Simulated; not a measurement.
**Molecular dynamics of SnH3BrCl2O (part 1 of 3)**

- system: SnH3BrCl2O
- method: RKS PBE-D4/def2-SVP

It belongs to a series of runs on one base structure; here: dynamics from the highest image of the converged band.

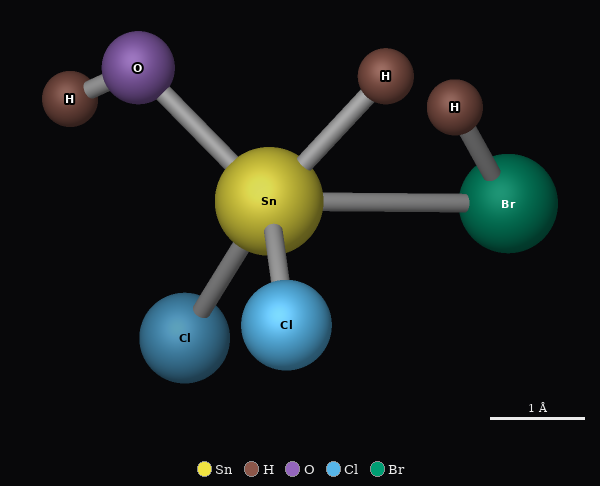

Fig. 1: The structure as given in the input (ball-and-stick view, seen at an oblique angle). Sticks mark near contacts. Bond lengths as drawn: Br–H 1.69 Å, Br–Sn 2.89 Å, Cl–Sn 2.36 to 2.38 Å, H–O 0.98 Å, H–Sn 1.91 Å and O–Sn 2.00 Å.

**Results in brief**

```json
{"quantity": "outcome", "value": "finished"}
{"quantity": "mean temperature over the second half", "value": "1777 K"}
{"quantity": "trajectory", "value": "200 steps, 100 fs"}
{"quantity": "ensemble", "value": "nve"}
{"quantity": "temperature in the input", "value": "300.0 K"}
{"quantity": "time step", "value": "0.5 fs"}
{"quantity": "potential energy (last step)", "value": "−102980.7923 eV"}
{"quantity": "mean-field energy (last step)", "value": "−102980.5480 eV"}
{"quantity": "largest force (length of the vector) (last step)", "value": "3.369 eV/Å"}
{"quantity": "hardware", "value": "4 threads of Intel Xeon @ 2.50GHz (Skylake/Cascade Lake), 32 GiB of memory available, shared host"}
{"quantity": "wall time", "value": "4.3 min (CPU time 16 min)"}
{"quantity": "peak memory", "value": "0.25 GiB"}
```

**Remarks**

So short a trajectory is not equilibrated.

**Input**
```yaml
crystal:
  periodic: [false, false, false]
  atoms:
    - { symbol: Sn, position_ang: [-0.254465, 0.017689, -0.068023] }
    - { symbol: H, position_ang: [-0.099942, 0.719757, 1.702921] }
    - { symbol: O, position_ang: [1.68595, -0.4584, 0.031589] }
    - { symbol: H, position_ang: [1.845445, -1.14148, -0.654792] }
    - { symbol: Cl, position_ang: [-0.852647, 2.056318, -1.084311] }
    - { symbol: Cl, position_ang: [-0.974683, -1.651771, -1.599528] }
    - { symbol: Br, position_ang: [-2.362975, -0.729026, 1.76834] }
    - { symbol: H, position_ang: [-0.997482, 0.234814, 2.023106] }
basis:
  gaussian: { orbitals: def2-SVP }
hamiltonian:
  xc: pbe
  dispersion: d4
md:
  timestep: 0.5
  n_steps: 200
  ensemble: nve
  temperature: 300.0
  initial_velocities: maxwell_boltzmann
  seed: 10853
```

Run as:
```bash
dft run input.yaml --threads 4 --pin off --max-ram 5120MiB --backend cpu --events-out ev --progress --plain --runs-dir out
```

**Output**
```
Engine: dft, x86_64-unknown-linux-gnu
Functional definition: PBE
  parameter kappa = 0.804
  parameter beta = 0.06672455060314922
  exchange = pbe_x(kappa = kappa, mu = beta*pi^2/3)
  correlation = pbe_c(beta = beta)
1343 factors; their error is unknown
mean field evaluation 1: about -102972.4515 eV, gradient 6.0e1 eV
mean field evaluation 2: about -102847.7501 eV, gradient 1.9e2 eV
mean field evaluation 4: about -102977.8914 eV, gradient 2.4e1 eV
mean field evaluation 8: about -102979.4451 eV, gradient 2.3e-1 eV
mean field evaluation 16: about -102979.3612 eV, gradient 8.8e-4 eV
mean field -102979.36119491 eV, -3784.4217219949 hartree, gradient 5.4e-5 eV, S^2 0.000000; 0 other end points of the search recorded, 0 dependent functions left out
the calculation of the forces begins
reference -102979.36123337 eV, -3784.4217234083 hartree; 51, 51 occupied and 72, 72 virtual orbitals, 1343 factors
md step     0: t =     0.00 fs  T =   300.0 K  F+E_penalty+E_count = -102979.63279093 eV  E_kin = 0.232668 eV  conserved = -102979.40012293 eV  (29 SCF iters)
these checks for a lower state are left out or cut short: starts, cluster_reference, orbital_swaps, neighbouring_geometries, increment
1343 factors; their error is unknown
mean field -102979.36003967 eV, -3784.4216795404 hartree, gradient 1.9e-5 eV, S^2 0.000000; 0 other end points of the search recorded, 0 dependent functions left out
the calculation of the forces begins
reference -102979.36007814 eV, -3784.4216809544 hartree; 51, 51 occupied and 72, 72 virtual orbitals, 1343 factors
md step     1: t =     0.50 fs  T =   298.5 K  F+E_penalty+E_count = -102979.63165838 eV  E_kin = 0.231542 eV  conserved = -102979.40011608 eV  (31 SCF iters, 3 dispersion substeps)
[... from here on the SCF iterations and repeated set-up lines of each step are left out, up to the last step ...]
md step     2: t =     1.00 fs  T =   294.3 K  F+E_penalty+E_count = -102979.62837721 eV  E_kin = 0.228277 eV  conserved = -102979.40009995 eV  (32 SCF iters, 3 dispersion substeps)
md step     3: t =     1.50 fs  T =   287.7 K  F+E_penalty+E_count = -102979.62319445 eV  E_kin = 0.223118 eV  conserved = -102979.40007648 eV  (32 SCF iters, 3 dispersion substeps)
md step     4: t =     2.00 fs  T =   279.1 K  F+E_penalty+E_count = -102979.61646931 eV  E_kin = 0.216420 eV  conserved = -102979.40004904 eV  (32 SCF iters, 3 dispersion substeps)
md step     5: t =     2.50 fs  T =   269.0 K  F+E_penalty+E_count = -102979.60862804 eV  E_kin = 0.208608 eV  conserved = -102979.40002001 eV  (32 SCF iters, 3 dispersion substeps)
md step     6: t =     3.00 fs  T =   258.0 K  F+E_penalty+E_count = -102979.60012384 eV  E_kin = 0.200133 eV  conserved = -102979.39999132 eV  (32 SCF iters, 3 dispersion substeps)
md step     7: t =     3.50 fs  T =   246.8 K  F+E_penalty+E_count = -102979.59140642 eV  E_kin = 0.191442 eV  conserved = -102979.39996415 eV  (31 SCF iters, 3 dispersion substeps)
md step     8: t =     4.00 fs  T =   235.9 K  F+E_penalty+E_count = -102979.58290458 eV  E_kin = 0.182966 eV  conserved = -102979.39993879 eV  (32 SCF iters, 3 dispersion substeps)
md step     9: t =     4.50 fs  T =   225.8 K  F+E_penalty+E_count = -102979.57501842 eV  E_kin = 0.175103 eV  conserved = -102979.39991557 eV  (31 SCF iters, 3 dispersion substeps)
md step    10: t =     5.00 fs  T =   216.9 K  F+E_penalty+E_count = -102979.56811189 eV  E_kin = 0.168216 eV  conserved = -102979.39989541 eV  (32 SCF iters, 3 dispersion substeps)
md step    11: t =     5.50 fs  T =   209.7 K  F+E_penalty+E_count = -102979.56249963 eV  E_kin = 0.162620 eV  conserved = -102979.39988003 eV  (32 SCF iters, 3 dispersion substeps)
md step    12: t =     6.00 fs  T =   204.4 K  F+E_penalty+E_count = -102979.55842522 eV  E_kin = 0.158555 eV  conserved = -102979.39987063 eV  (31 SCF iters, 3 dispersion substeps)
md step    13: t =     6.50 fs  T =   201.4 K  F+E_penalty+E_count = -102979.55603790 eV  E_kin = 0.156169 eV  conserved = -102979.39986855 eV  (26 SCF iters, 3 dispersion substeps)
md step    14: t =     7.00 fs  T =   200.5 K  F+E_penalty+E_count = -102979.55537143 eV  E_kin = 0.155497 eV  conserved = -102979.39987426 eV  (31 SCF iters, 3 dispersion substeps)
md step    15: t =     7.50 fs  T =   201.7 K  F+E_penalty+E_count = -102979.55633519 eV  E_kin = 0.156448 eV  conserved = -102979.39988741 eV  (32 SCF iters, 3 dispersion substeps)
md step    16: t =     8.00 fs  T =   204.8 K  F+E_penalty+E_count = -102979.55872067 eV  E_kin = 0.158814 eV  conserved = -102979.39990654 eV  (32 SCF iters, 3 dispersion substeps)
md step    17: t =     8.50 fs  T =   209.3 K  F+E_penalty+E_count = -102979.56222442 eV  E_kin = 0.162295 eV  conserved = -102979.39992948 eV  (31 SCF iters, 3 dispersion substeps)
md step    18: t =     9.00 fs  T =   214.7 K  F+E_penalty+E_count = -102979.56648202 eV  E_kin = 0.166528 eV  conserved = -102979.39995386 eV  (29 SCF iters, 3 dispersion substeps)
md step    19: t =     9.50 fs  T =   220.7 K  F+E_penalty+E_count = -102979.57110528 eV  E_kin = 0.171127 eV  conserved = -102979.39997778 eV  (32 SCF iters, 3 dispersion substeps)
md step    20: t =    10.00 fs  T =   226.6 K  F+E_penalty+E_count = -102979.57571366 eV  E_kin = 0.175714 eV  conserved = -102979.39999995 eV  (31 SCF iters, 3 dispersion substeps)
md step    21: t =    10.50 fs  T =   232.0 K  F+E_penalty+E_count = -102979.57995513 eV  E_kin = 0.179935 eV  conserved = -102979.40001964 eV  (30 SCF iters, 3 dispersion substeps)
md step    22: t =    11.00 fs  T =   236.6 K  F+E_penalty+E_count = -102979.58351664 eV  E_kin = 0.183480 eV  conserved = -102979.40003665 eV  (31 SCF iters, 3 dispersion substeps)
md step    23: t =    11.50 fs  T =   239.9 K  F+E_penalty+E_count = -102979.58612877 eV  E_kin = 0.186078 eV  conserved = -102979.40005074 eV  (31 SCF iters, 3 dispersion substeps)
md step    24: t =    12.00 fs  T =   241.8 K  F+E_penalty+E_count = -102979.58757190 eV  E_kin = 0.187511 eV  conserved = -102979.40006064 eV  (31 SCF iters, 3 dispersion substeps)
md step    25: t =    12.50 fs  T =   241.9 K  F+E_penalty+E_count = -102979.58769140 eV  E_kin = 0.187626 eV  conserved = -102979.40006491 eV  (31 SCF iters, 3 dispersion substeps)
md step    26: t =    13.00 fs  T =   240.3 K  F+E_penalty+E_count = -102979.58641951 eV  E_kin = 0.186357 eV  conserved = -102979.40006258 eV  (30 SCF iters, 3 dispersion substeps)
md step    27: t =    13.50 fs  T =   236.9 K  F+E_penalty+E_count = -102979.58379660 eV  E_kin = 0.183744 eV  conserved = -102979.40005230 eV  (31 SCF iters, 3 dispersion substeps)
md step    28: t =    14.00 fs  T =   232.0 K  F+E_penalty+E_count = -102979.57998754 eV  E_kin = 0.179953 eV  conserved = -102979.40003462 eV  (31 SCF iters, 3 dispersion substeps)
md step    29: t =    14.50 fs  T =   226.0 K  F+E_penalty+E_count = -102979.57527879 eV  E_kin = 0.175268 eV  conserved = -102979.40001043 eV  (31 SCF iters, 3 dispersion substeps)
md step    30: t =    15.00 fs  T =   219.3 K  F+E_penalty+E_count = -102979.57006042 eV  E_kin = 0.170079 eV  conserved = -102979.39998179 eV  (31 SCF iters, 3 dispersion substeps)
md step    31: t =    15.50 fs  T =   212.5 K  F+E_penalty+E_count = -102979.56479215 eV  E_kin = 0.164841 eV  conserved = -102979.39995080 eV  (31 SCF iters, 3 dispersion substeps)
md step    32: t =    16.00 fs  T =   206.4 K  F+E_penalty+E_count = -102979.55996471 eV  E_kin = 0.160045 eV  conserved = -102979.39991969 eV  (30 SCF iters, 3 dispersion substeps)
md step    33: t =    16.50 fs  T =   201.4 K  F+E_penalty+E_count = -102979.55606388 eV  E_kin = 0.156173 eV  conserved = -102979.39989119 eV  (31 SCF iters, 3 dispersion substeps)
md step    34: t =    17.00 fs  T =   198.1 K  F+E_penalty+E_count = -102979.55354035 eV  E_kin = 0.153675 eV  conserved = -102979.39986580 eV  (31 SCF iters, 3 dispersion substeps)
md step    35: t =    17.50 fs  T =   197.2 K  F+E_penalty+E_count = -102979.55279529 eV  E_kin = 0.152951 eV  conserved = -102979.39984408 eV  (31 SCF iters, 3 dispersion substeps)
md step    36: t =    18.00 fs  T =   199.0 K  F+E_penalty+E_count = -102979.55416984 eV  E_kin = 0.154343 eV  conserved = -102979.39982661 eV  (31 SCF iters, 3 dispersion substeps)
md step    37: t =    18.50 fs  T =   203.9 K  F+E_penalty+E_count = -102979.55793473 eV  E_kin = 0.158120 eV  conserved = -102979.39981519 eV  (31 SCF iters, 3 dispersion substeps)
md step    38: t =    19.00 fs  T =   212.0 K  F+E_penalty+E_count = -102979.56426771 eV  E_kin = 0.164455 eV  conserved = -102979.39981273 eV  (31 SCF iters, 3 dispersion substeps)
md step    39: t =    19.50 fs  T =   223.6 K  F+E_penalty+E_count = -102979.57321415 eV  E_kin = 0.173391 eV  conserved = -102979.39982359 eV  (31 SCF iters, 3 dispersion substeps)
md step    40: t =    20.00 fs  T =   238.3 K  F+E_penalty+E_count = -102979.58463073 eV  E_kin = 0.184778 eV  conserved = -102979.39985258 eV  (31 SCF iters, 3 dispersion substeps)
md step    41: t =    20.50 fs  T =   255.6 K  F+E_penalty+E_count = -102979.59812535 eV  E_kin = 0.198221 eV  conserved = -102979.39990408 eV  (30 SCF iters, 3 dispersion substeps)
md step    42: t =    21.00 fs  T =   274.7 K  F+E_penalty+E_count = -102979.61301073 eV  E_kin = 0.213031 eV  conserved = -102979.39998004 eV  (30 SCF iters, 3 dispersion substeps)
md step    43: t =    21.50 fs  T =   294.3 K  F+E_penalty+E_count = -102979.62828920 eV  E_kin = 0.228213 eV  conserved = -102979.40007628 eV  (30 SCF iters, 3 dispersion substeps)
md step    44: t =    22.00 fs  T =   312.7 K  F+E_penalty+E_count = -102979.64271457 eV  E_kin = 0.242538 eV  conserved = -102979.40017630 eV  (30 SCF iters, 3 dispersion substeps)
md step    45: t =    22.50 fs  T =   328.5 K  F+E_penalty+E_count = -102979.65503980 eV  E_kin = 0.254792 eV  conserved = -102979.40024741 eV  (31 SCF iters, 3 dispersion substeps)
md step    46: t =    23.00 fs  T =   340.8 K  F+E_penalty+E_count = -102979.66452075 eV  E_kin = 0.264276 eV  conserved = -102979.40024501 eV  (31 SCF iters, 3 dispersion substeps)
md step    47: t =    23.50 fs  T =   350.0 K  F+E_penalty+E_count = -102979.67156190 eV  E_kin = 0.271427 eV  conserved = -102979.40013531 eV  (31 SCF iters, 3 dispersion substeps)
md step    48: t =    24.00 fs  T =   358.7 K  F+E_penalty+E_count = -102979.67814369 eV  E_kin = 0.278211 eV  conserved = -102979.39993294 eV  (31 SCF iters, 3 dispersion substeps)
md step    49: t =    24.50 fs  T =   371.1 K  F+E_penalty+E_count = -102979.68750160 eV  E_kin = 0.287774 eV  conserved = -102979.39972774 eV  (31 SCF iters, 3 dispersion substeps)
md step    50: t =    25.00 fs  T =   390.8 K  F+E_penalty+E_count = -102979.70275279 eV  E_kin = 0.303104 eV  conserved = -102979.39964903 eV  (29 SCF iters, 3 dispersion substeps)
md step    51: t =    25.50 fs  T =   419.4 K  F+E_penalty+E_count = -102979.72503101 eV  E_kin = 0.325262 eV  conserved = -102979.39976920 eV  (30 SCF iters, 3 dispersion substeps)
md step    52: t =    26.00 fs  T =   454.5 K  F+E_penalty+E_count = -102979.75249210 eV  E_kin = 0.352458 eV  conserved = -102979.40003387 eV  (30 SCF iters, 3 dispersion substeps)
md step    53: t =    26.50 fs  T =   491.1 K  F+E_penalty+E_count = -102979.78114843 eV  E_kin = 0.380850 eV  conserved = -102979.40029838 eV  (30 SCF iters, 3 dispersion substeps)
md step    54: t =    27.00 fs  T =   524.2 K  F+E_penalty+E_count = -102979.80700623 eV  E_kin = 0.406571 eV  conserved = -102979.40043490 eV  (31 SCF iters, 3 dispersion substeps)
md step    55: t =    27.50 fs  T =   551.4 K  F+E_penalty+E_count = -102979.82801090 eV  E_kin = 0.427609 eV  conserved = -102979.40040228 eV  (31 SCF iters, 3 dispersion substeps)
md step    56: t =    28.00 fs  T =   573.2 K  F+E_penalty+E_count = -102979.84476365 eV  E_kin = 0.444522 eV  conserved = -102979.40024120 eV  (30 SCF iters, 3 dispersion substeps)
md step    57: t =    28.50 fs  T =   593.0 K  F+E_penalty+E_count = -102979.85994027 eV  E_kin = 0.459907 eV  conserved = -102979.40003314 eV  (30 SCF iters, 3 dispersion substeps)
md step    58: t =    29.00 fs  T =   615.0 K  F+E_penalty+E_count = -102979.87684846 eV  E_kin = 0.476996 eV  conserved = -102979.39985293 eV  (31 SCF iters, 3 dispersion substeps)
md step    59: t =    29.50 fs  T =   642.5 K  F+E_penalty+E_count = -102979.89805832 eV  E_kin = 0.498321 eV  conserved = -102979.39973781 eV  (29 SCF iters, 3 dispersion substeps)
md step    60: t =    30.00 fs  T =   677.3 K  F+E_penalty+E_count = -102979.92502978 eV  E_kin = 0.525319 eV  conserved = -102979.39971079 eV  (30 SCF iters, 3 dispersion substeps)
md step    61: t =    30.50 fs  T =   719.9 K  F+E_penalty+E_count = -102979.95810651 eV  E_kin = 0.558305 eV  conserved = -102979.39980167 eV  (30 SCF iters, 3 dispersion substeps)
md step    62: t =    31.00 fs  T =   768.7 K  F+E_penalty+E_count = -102979.99617920 eV  E_kin = 0.596139 eV  conserved = -102979.40004002 eV  (30 SCF iters, 3 dispersion substeps)
md step    63: t =    31.50 fs  T =   819.6 K  F+E_penalty+E_count = -102980.03606949 eV  E_kin = 0.635645 eV  conserved = -102979.40042423 eV  (30 SCF iters, 3 dispersion substeps)
md step    64: t =    32.00 fs  T =   865.7 K  F+E_penalty+E_count = -102980.07227547 eV  E_kin = 0.671436 eV  conserved = -102979.40083979 eV  (30 SCF iters, 3 dispersion substeps)
md step    65: t =    32.50 fs  T =   899.8 K  F+E_penalty+E_count = -102980.09888043 eV  E_kin = 0.697840 eV  conserved = -102979.40104036 eV  (30 SCF iters, 3 dispersion substeps)
md step    66: t =    33.00 fs  T =   919.1 K  F+E_penalty+E_count = -102980.11357550 eV  E_kin = 0.712793 eV  conserved = -102979.40078240 eV  (30 SCF iters, 3 dispersion substeps)
md step    67: t =    33.50 fs  T =   929.6 K  F+E_penalty+E_count = -102980.12107500 eV  E_kin = 0.720971 eV  conserved = -102979.40010433 eV  (29 SCF iters, 3 dispersion substeps)
md step    68: t =    34.00 fs  T =   944.5 K  F+E_penalty+E_count = -102980.13199622 eV  E_kin = 0.732500 eV  conserved = -102979.39949666 eV  (30 SCF iters, 3 dispersion substeps)
md step    69: t =    34.50 fs  T =   974.6 K  F+E_penalty+E_count = -102980.15542530 eV  E_kin = 0.755898 eV  conserved = -102979.39952682 eV  (30 SCF iters, 3 dispersion substeps)
md step    70: t =    35.00 fs  T =  1019.4 K  F+E_penalty+E_count = -102980.19081437 eV  E_kin = 0.790626 eV  conserved = -102979.40018858 eV  (30 SCF iters, 3 dispersion substeps)
md step    71: t =    35.50 fs  T =  1066.6 K  F+E_penalty+E_count = -102980.22812064 eV  E_kin = 0.827219 eV  conserved = -102979.40090195 eV  (31 SCF iters, 3 dispersion substeps)
md step    72: t =    36.00 fs  T =  1102.5 K  F+E_penalty+E_count = -102980.25618307 eV  E_kin = 0.855017 eV  conserved = -102979.40116596 eV  (31 SCF iters, 3 dispersion substeps)
md step    73: t =    36.50 fs  T =  1121.1 K  F+E_penalty+E_count = -102980.27037746 eV  E_kin = 0.869442 eV  conserved = -102979.40093515 eV  (31 SCF iters, 3 dispersion substeps)
md step    74: t =    37.00 fs  T =  1126.1 K  F+E_penalty+E_count = -102980.27378726 eV  E_kin = 0.873324 eV  conserved = -102979.40046346 eV  (31 SCF iters, 3 dispersion substeps)
md step    75: t =    37.50 fs  T =  1126.2 K  F+E_penalty+E_count = -102980.27347073 eV  E_kin = 0.873448 eV  conserved = -102979.40002240 eV  (31 SCF iters, 3 dispersion substeps)
md step    76: t =    38.00 fs  T =  1129.7 K  F+E_penalty+E_count = -102980.27592348 eV  E_kin = 0.876174 eV  conserved = -102979.39974914 eV  (30 SCF iters, 3 dispersion substeps)
md step    77: t =    38.50 fs  T =  1141.4 K  F+E_penalty+E_count = -102980.28490629 eV  E_kin = 0.885238 eV  conserved = -102979.39966780 eV  (30 SCF iters, 3 dispersion substeps)
md step    78: t =    39.00 fs  T =  1162.7 K  F+E_penalty+E_count = -102980.30151754 eV  E_kin = 0.901730 eV  conserved = -102979.39978706 eV  (29 SCF iters, 3 dispersion substeps)
md step    79: t =    39.50 fs  T =  1191.5 K  F+E_penalty+E_count = -102980.32421002 eV  E_kin = 0.924087 eV  conserved = -102979.40012282 eV  (32 SCF iters, 3 dispersion substeps)
md step    80: t =    40.00 fs  T =  1221.8 K  F+E_penalty+E_count = -102980.34816809 eV  E_kin = 0.947547 eV  conserved = -102979.40062131 eV  (29 SCF iters, 3 dispersion substeps)
md step    81: t =    40.50 fs  T =  1244.0 K  F+E_penalty+E_count = -102980.36588899 eV  E_kin = 0.964832 eV  conserved = -102979.40105689 eV  (29 SCF iters, 3 dispersion substeps)
md step    82: t =    41.00 fs  T =  1250.6 K  F+E_penalty+E_count = -102980.37100035 eV  E_kin = 0.969912 eV  conserved = -102979.40108873 eV  (29 SCF iters, 3 dispersion substeps)
```
